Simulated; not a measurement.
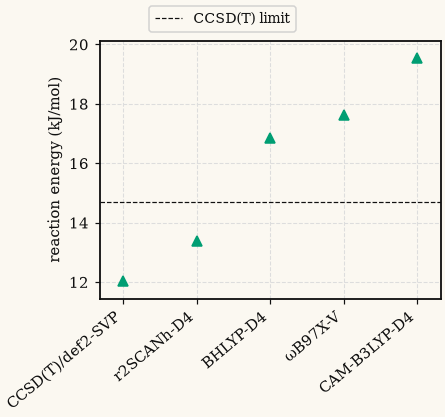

Electronic reaction energy of AlSiH₃S ([AlH]1[SiH2][S]1) + CH₅BS (BCS) → AlBSiH₄S ([BH2][Al]1[SiH2][S]1) + CH₄S (CS) (SMILES in brackets) at several levels (functionals in def2-TZVPP unless a basis is named), isolated molecules at PBE0-D4 triple-zeta geometries, minima by their frequencies, no zero-point or thermal terms. The line is frozen-core CCSD(T) at the basis limit (MP2 extrapolated from triple and quadruple zeta, plus CCSD(T) less MP2 in a smaller set). The distance of CCSD(T)/def2-SVP to the limit includes basis error.

> Which level comes closest to the line (CCSD(T) limit), and which misses most?

Closest r2SCANh-D4 (13.4 kJ/mol), against 14.7 kJ/mol; farthest CAM-B3LYP-D4 (19.5 kJ/mol).

> Give the values.

| level | kJ/mol | less CCSD(T) limit |
| --- | --- | --- |
| CCSD(T)/def2-SVP | 12.0 | −2.6 |
| r2SCANh-D4 | 13.4 | −1.3 |
| BHLYP-D4 | 16.9 | 2.2 |
| ωB97X-V | 17.6 | 2.9 |
| CAM-B3LYP-D4 | 19.5 | 4.8 |
| CCSD(T) limit | 14.7 | 0.0 |
